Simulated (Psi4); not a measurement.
# Property calculation, with input and output: GaH$_{2}$S$_{2}$F

GaH$_{2}$S$_{2}$F, SMILES [F][Ga]([SH])[SH], computed with PBE0/def2-TZVPP, RKS, dispersion D4 (Psi4 1.11).

The geometry was optimised with PBE0/def2-TZVP.

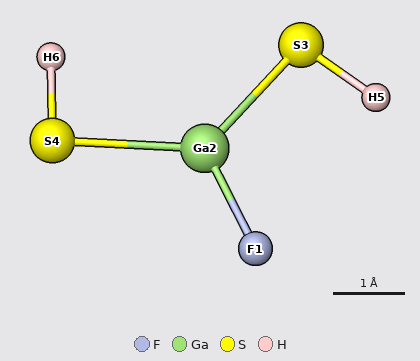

*The structure as given in the input (ball-and-stick view, seen at a tilt; atoms are numbered from 1 in the order of the input). Sticks mark near contacts.*

**Input (job.inp)**
```
memory 3.3 GB

molecule {
  F     -0.624480    -1.920277     0.663487
  Ga    -0.268494    -0.304629     0.091674
  S      1.818110     0.326760     0.195809
  S     -1.961464     0.852043    -0.645744
  H      2.192476    -0.853738     0.720738
  H     -1.191373     1.916274    -0.932154
  symmetry c1
}

set {
  basis                def2-TZVPP
  reference            rks
  scf_type             df
  dft_radial_points    99
  dft_spherical_points 590
}

result, w = energy("pbe0-d4", return_wfn=True)
oeprop(w, "DIPOLE", "MULLIKEN_CHARGES", "LOWDIN_CHARGES", "WIBERG_LOWDIN_INDICES", title="PBE0-D4")
```

Machine: 2 threads of Intel Xeon @ 2.50GHz (Skylake/Cascade Lake), 189 GiB of memory available, shared host.

Launched with:
```bash
psi4 -n 2 job.inp job.out
```

**Log**
```
Psi4 1.11 release

   => Loading Basis Set <=

    Name: DEF2-TZVPP
    Role: ORBITAL
    Keyword: BASIS

   => PBE0-D4(BJ,EEQ)ATM: Empirical Dispersion <=

        a1 =       0.400856
        a2 =       5.029288
       alp =      16.000000
        s6 =       1.000000
        s8 =       1.200655
        s9 =       1.000000
        ga =       3.000000
        gc =       2.000000
        wf =       6.000000

         ---------------------------------------------------------
                                   SCF
                              RKS Reference
                        2 Threads,   3147 MiB Core
         ---------------------------------------------------------

  ==> Geometry <==

    Molecular point group: c1
    Full point group: C1

    Geometry (in Angstrom), charge = 0, multiplicity = 1:

       Center              X                  Y                   Z               Mass
    ------------   -----------------  -----------------  -----------------  -----------------
         F           -0.403893946188    -1.798631283384     0.635378432154    18.998403162730
         GA          -0.047907946188    -0.182983283384     0.063565432154    68.925573500000
         S            2.038696053812     0.448405716616     0.167700432154    31.972071174400
         S           -1.740877946188     0.973688716616    -0.673852567846    31.972071174400
         H            2.413062053812    -0.732092283384     0.692629432154     1.007825032230
         H           -0.970786946188     2.037919716616    -0.960262567846     1.007825032230

  Running in c1 symmetry.

  Rotational constants: A =      0.14419  B =      0.06664  C =      0.04558 [cm^-1]
  Rotational constants: A =   4322.56369  B =   1997.91187  C =   1366.36891 [MHz]
  Nuclear repulsion =  437.424649532230717

  Charge       = 0
  Multiplicity = 1
  Electrons    = 74
  Nalpha       = 37
  Nbeta        = 37

  ==> Algorithm <==

  SCF Algorithm Type is DF.
  DIIS enabled.
  MOM disabled.
  Fractional occupation disabled.
  Guess Type is SAD.
  Energy threshold   = 1.00e-06
  Density threshold  = 1.00e-06
  Integral threshold = 1.00e-12

  ==> Primary Basis <==

  Basis Set: DEF2-TZVPP
    Blend: DEF2-TZVPP
    Number of shells: 67
    Number of basis functions: 191
    Number of Cartesian functions: 217
    Spherical Harmonics?: true
    Max angular momentum: 3

  ==> DFT Potential <==

   => LibXC <=

    Version 7.1.2

   => Composite Functional: PBE0-D4BJEEQATM <=

    PBE0-d4bjeeqatm Hyb-GGA Exchange-Correlation Functional

    Deriv               =              1
    GGA                 =           TRUE
    Meta                =          FALSE

    Exchange Hybrid     =           TRUE
    MP2 Hybrid          =          FALSE

   => Exchange Functionals <=

    0.7500   Perdew, Burke & Ernzerhof

   => Exact (HF) Exchange <=

    0.2500               HF

   => Correlation Functionals <=

    1.0000   Perdew, Burke & Ernzerhof

   => LibXC Density Thresholds  <==

    XC_HYB_GGA_XC_PBEH:  1.00E-15

   => Molecular Quadrature <=

    Radial Scheme          =       TREUTLER
    Pruning Scheme         =           NONE
    Nuclear Scheme         =       TREUTLER

    Blocking Scheme        =         OCTREE
    BS radius alpha        =              1
    Pruning alpha          =              1
    Radial Points          =             99
    Spherical Points       =            590
    Total Points           =         332854
    Total Blocks           =           2454
    Max Points             =            256
    Max Functions          =            169
    Weights Tolerance      =       1.00E-15

   => Loading Basis Set <=

    Name: (DEF2-TZVPP AUX)
    Role: JKFIT
    Keyword: DF_BASIS_SCF

  ==> Integral Setup <==

  DFHelper Memory: AOs need 0.169 GiB; user supplied 1.173 GiB.
  SCF_SUBTYPE=INCORE selected. In-core MEM_DF algorithm will be used.
  Using in-core AOs.

  ==> MemDFJK: Density-Fitted J/K Matrices <==

    J tasked:                   Yes
    K tasked:                   Yes
    wK tasked:                   No
    Memory [MiB]:              1201
    Algorithm:                 Core
    Schwarz Cutoff:           1E-12
    Mask sparsity (%):       9.5447
    Fitting Condition:        1E-10

   => Auxiliary Basis Set <=

  Basis Set: (DEF2-TZVPP AUX)
    Blend: DEF2-UNIVERSAL-JKFIT
    Number of shells: 173
    Number of basis functions: 635
    Number of Cartesian functions: 814
    Spherical Harmonics?: true
    Max angular momentum: 5

  Cached 100.0% of DFT collocation blocks in 1.132 [GiB].

  Minimum eigenvalue in the overlap matrix is 3.0130569523E-03.
  Reciprocal condition number of the overlap matrix is 6.1829272916E-04.
    Using symmetric orthogonalization.

  ==> Pre-Iterations <==

  SCF Guess: Superposition of Atomic Densities via on-the-fly atomic UHF (no occupation information).

   -------------------------
    Irrep   Nso     Nmo
   -------------------------
     A        191     191
   -------------------------
    Total     191     191
   -------------------------

  ==> Iterations <==

                           Total Energy        Delta E     RMS |[F,P]|

   @DF-RKS iter SAD: -2818.39511754029627   -2.81840e+03   0.00000e+00
   @DF-RKS iter   1: -2819.68573086832475   -1.29061e+00   1.76725e-02 ADIIS/DIIS
   @DF-RKS iter   2: -2763.41884726215130    5.62669e+01   5.21761e-02 ADIIS/DIIS
   @DF-RKS iter   3: -2821.76877493560414   -5.83499e+01   2.65493e-03 ADIIS/DIIS
   @DF-RKS iter   4: -2821.77985873817306   -1.10838e-02   1.99765e-03 ADIIS/DIIS
   @DF-RKS iter   5: -2821.85747508139139   -7.76163e-02   5.45244e-04 ADIIS/DIIS
   @DF-RKS iter   6: -2821.85971070095638   -2.23562e-03   2.10301e-04 ADIIS/DIIS
   @DF-RKS iter   7: -2821.86016394921808   -4.53248e-04   8.35805e-05 DIIS
   @DF-RKS iter   8: -2821.86023485633314   -7.09071e-05   1.05217e-05 DIIS
   @DF-RKS iter   9: -2821.86023581325617   -9.56923e-07   2.73643e-06 DIIS
   @DF-RKS iter  10: -2821.86023591673666   -1.03480e-07   5.00309e-07 DIIS
  Energy and wave function converged.

  ==> Post-Iterations <==

   Electrons on quadrature grid:
      Ntotal   =   74.0000000397 ; deviation = 3.967e-08

    Orbital Energies [Eh]
    ---------------------

    Doubly Occupied:

       1A   -372.944209     2A    -89.043252     3A    -89.042246
       4A    -46.087835     5A    -40.802876     6A    -40.799222
       7A    -40.798818     8A    -24.729130     9A     -8.023431
      10A     -8.022576    11A     -5.958942    12A     -5.958061
      13A     -5.956577    14A     -5.955693    15A     -5.952624
      16A     -5.951827    17A     -5.604470    18A     -3.876618
      19A     -3.868763    20A     -3.868303    21A     -1.169616
      22A     -0.905822    23A     -0.900709    24A     -0.899982
      25A     -0.899915    26A     -0.892737    27A     -0.764581
      28A     -0.753416    29A     -0.495290    30A     -0.447307
      31A     -0.436480    32A     -0.412375    33A     -0.408748
      34A     -0.380163    35A     -0.335441    36A     -0.311957
      37A     -0.292993

    Virtual:

      38A     -0.044031    39A     -0.029427    40A     -0.001649
      41A      0.013643    42A      0.048417    43A      0.092021
      44A      0.137691    45A      0.153424    46A      0.170202
      47A      0.172719    48A      0.185109    49A      0.191919
      50A      0.212400    51A      0.217954    52A      0.235577
      53A      0.261609    54A      0.285168    55A      0.313970
      56A      0.328139    57A      0.337269    58A      0.359396
      59A      0.362402    60A      0.392387    61A      0.404581
      62A      0.436587    63A      0.463583    64A      0.472315
      65A      0.492823    66A      0.511427    67A      0.556339
      68A      0.586336    69A      0.623577    70A      0.633710
      71A      0.663959    72A      0.691135    73A      0.765981
      74A      0.781796    75A      0.800019    76A      0.801930
      77A      0.819967    78A      0.845537    79A      0.858670
      80A      0.863735    81A      0.871298    82A      0.904190
      83A      0.964133    84A      1.005850    85A      1.008976
      86A      1.030093    87A      1.061940    88A      1.085131
      89A      1.086346    90A      1.122303    91A      1.159508
      92A      1.215808    93A      1.241872    94A      1.304869
      95A      1.442696    96A      1.461861    97A      1.521573
      98A      1.527022    99A      1.548765   100A      1.557525
     101A      1.572343   102A      1.603133   103A      1.630855
     104A      1.643342   105A      1.655339   106A      1.729209
     107A      1.764550   108A      1.770789   109A      1.791048
     110A      1.797606   111A      1.810531   112A      1.820848
     113A      1.872245   114A      1.898438   115A      1.900781
     116A      1.951881   117A      1.959631   118A      2.010693
     119A      2.014633   120A      2.016382   121A      2.083195
     122A      2.128146   123A      2.145254   124A      2.262146
     125A      2.292585   126A      2.332134   127A      2.378131
     128A      2.418489   129A      2.425390   130A      2.467851
     131A      2.504221   132A      2.538519   133A      2.580336
     134A      2.662714   135A      2.684675   136A      2.711458
     137A      3.237903   138A      3.291694   139A      3.303546
     140A      3.308530   141A      3.311018   142A      3.334352
     143A      3.449764   144A      3.481062   145A      3.607028
     146A      3.612041   147A      3.715604   148A      3.756421
     149A      3.941073   150A      3.965214   151A      3.970664
     152A      3.982763   153A      3.987378   154A      4.035348
     155A      4.093070   156A      4.217020   157A      4.282062
     158A      4.585689   159A      4.595453   160A      5.390341
     161A      6.752096   162A      6.756990   163A      6.775977
     164A      6.786023   165A      6.786304   166A      6.788286
     167A      6.841677   168A      6.883260   169A      6.920682
     170A      6.920725   171A      6.924476   172A      6.932972
     173A      6.936709   174A      6.962477   175A      6.993509
     176A      7.251748   177A      7.260364   178A      8.344910
     179A      8.364576   180A      8.557820   181A      8.611289
     182A      8.845885   183A      8.877614   184A      8.885750
     185A      9.149224   186A      9.217491   187A      9.282993
     188A      9.311153   189A     19.776549   190A     19.863727
     191A     56.964289

    Final Occupation by Irrep:
              A
    DOCC [    37 ]
    NA   [    37 ]
    NB   [    37 ]

  @DF-RKS Final Energy: -2821.86023591673666

   => Energetics <=

    Nuclear Repulsion Energy =            437.4246495322307169
    One-Electron Energy =               -4797.8229297218113061
    Two-Electron Energy =                1642.0954932195429592
    DFT Exchange-Correlation Energy =    -103.5523917707372163
    Empirical Dispersion Energy =          -0.0050571759609800
    VV10 Nonlocal Energy =                  0.0000000000000000
    Total Energy =                      -2821.8602359167366558

Computation Completed

Properties will be evaluated at   0.000000,   0.000000,   0.000000 [a0]

Properties computed using the SCF density matrix

 Multipole Moments:

 ------------------------------------------------------------------------------------
     Multipole            Electronic (a.u.)      Nuclear  (a.u.)        Total (a.u.)
 ------------------------------------------------------------------------------------

 L = 1.  Multiply by 2.5417464519 to convert [e a0] to [Debye]
 Dipole X            :         -1.6847678            2.0544592            0.3696914
 Dipole Y            :         -3.5933102            4.1558385            0.5625283
 Dipole Z            :          1.1220725           -1.2795960           -0.1575235
 Magnitude           :                                                    0.6913201

 ------------------------------------------------------------------------------------

	total time  =         38 seconds =       0.63 minutes

Properties will be evaluated at   0.000000,   0.000000,   0.000000 [a0]

Properties computed using the PBE0-D4 density matrix

 Multipole Moments:

 ------------------------------------------------------------------------------------
     Multipole            Electronic (a.u.)      Nuclear  (a.u.)        Total (a.u.)
 ------------------------------------------------------------------------------------

 L = 1.  Multiply by 2.5417464519 to convert [e a0] to [Debye]
 Dipole X            :         -1.6847678            2.0544592            0.3696914
 Dipole Y            :         -3.5933102            4.1558385            0.5625283
 Dipole Z            :          1.1220725           -1.2795960           -0.1575235
 Magnitude           :                                                    0.6913201

 ------------------------------------------------------------------------------------
  Mulliken Charges: (a.u.)
   Center  Symbol    Alpha    Beta     Spin     Total
       1     F     4.68744  4.68744  0.00000 -0.37488
       2    GA    15.18901 15.18901  0.00000  0.62198
       3     S     8.12702  8.12702  0.00000 -0.25404
       4     S     8.11743  8.11743  0.00000 -0.23486
       5     H     0.43640  0.43640  0.00000  0.12719
       6     H     0.44270  0.44270  0.00000  0.11460

   Total alpha = 37.00000, Total beta = 37.00000, Total charge = -0.00000

  Lowdin Charges: (a.u.)
   Center  Symbol    Alpha    Beta     Spin     Total
       1     F     4.56260  4.56260  0.00000 -0.12521
       2    GA    15.65167 15.65167  0.00000 -0.30334
       3     S     7.83360  7.83360  0.00000  0.33279
       4     S     7.82776  7.82776  0.00000  0.34448
       5     H     0.56034  0.56034  0.00000 -0.12069
       6     H     0.56402  0.56402  0.00000 -0.12803

  Total alpha = 37.00000, Total beta = 37.00000, Total charge = -0.00000

  Wiberg Bond Indices using Orthogonal Lowdin Orbitals:

  Irrep: 1 Size: 6 x 6

                 1                   2                   3                   4                   5

    1     0.00000000000000     1.51803347356679     0.04903929029803     0.04342966384623     0.00543181900608
    2     1.51803347356679     0.00000000000000     1.67576953281113     1.68184606624041     0.17451806085245
    3     0.04903929029803     1.67576953281113     0.00000000000000     0.07218118337822     1.20669803312657
    4     0.04342966384623     1.68184606624041     0.07218118337822     0.00000000000000     0.00831254636005
    5     0.00543181900608     0.17451806085245     1.20669803312657     0.00831254636005     0.00000000000000
    6     0.00541437948678     0.17530727268150     0.00569308640309     1.21315109581544     0.00062488937716

                 6

    1     0.00541437948678
    2     0.17530727268150
    3     0.00569308640309
    4     1.21315109581544
    5     0.00062488937716
    6     0.00000000000000

  Atomic Valences:

 #  #
 Irrep: 1
      1:    1.621348626203911
      2:    5.225474406152275
      3:    3.009381126017038
      4:    3.018920555640347
      5:    1.395585348722301
      6:    1.400190723763975

    Psi4 run time: 0:00:38.74
```

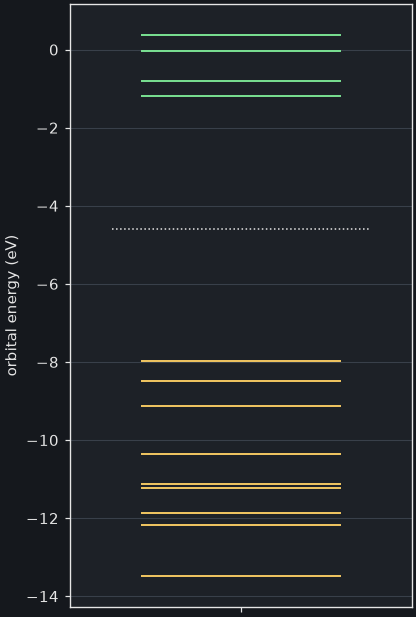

*Orbital energies near the frontier; the dotted line parts filled from empty levels, and levels within 0.02 eV of each other stand side by side.*

Highest filled −7.97 eV, lowest empty −1.20 eV, 6.77 eV apart.

**Summary**

```tsv
quantity	value
outcome	converged
total energy	−2821.860236 hartree
dispersion energy	−0.005057 hartree
basis functions	191
HOMO	−7.97 eV
LUMO	−1.20 eV
dipole moment	1.76 D
wall time	42 s (CPU time 85 s)
peak memory	1.6 GiB
```
